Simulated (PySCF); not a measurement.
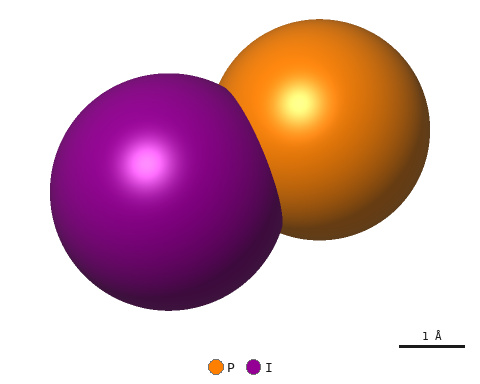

A diatomic species, drawn at its M06-2X/3-21G (UKS) bond length. Charge 0, triplet. Singly occupied orbitals: π↑↑. Program: PySCF 2.14.0; non-relativistic.

Give the equilibrium distance, the harmonic wavenumber and the dissociation energy to ground-configuration atoms with CAM-B3LYP/3-21G (UKS); CCSD/3-21G (ROHF); M06-2X/3-21G (UKS).

The species is PI.

| level | r_e (Å) | ω_e (cm⁻¹) | D_e (eV) |
| --- | --- | --- | --- |
| CAM-B3LYP/3-21G (UKS) | 2.567 | 314 | 1.63 |
| CCSD/3-21G (ROHF) | 2.669 | 270 | 1.11 |
| M06-2X/3-21G (UKS) | 2.574 | 314 | 1.70 |
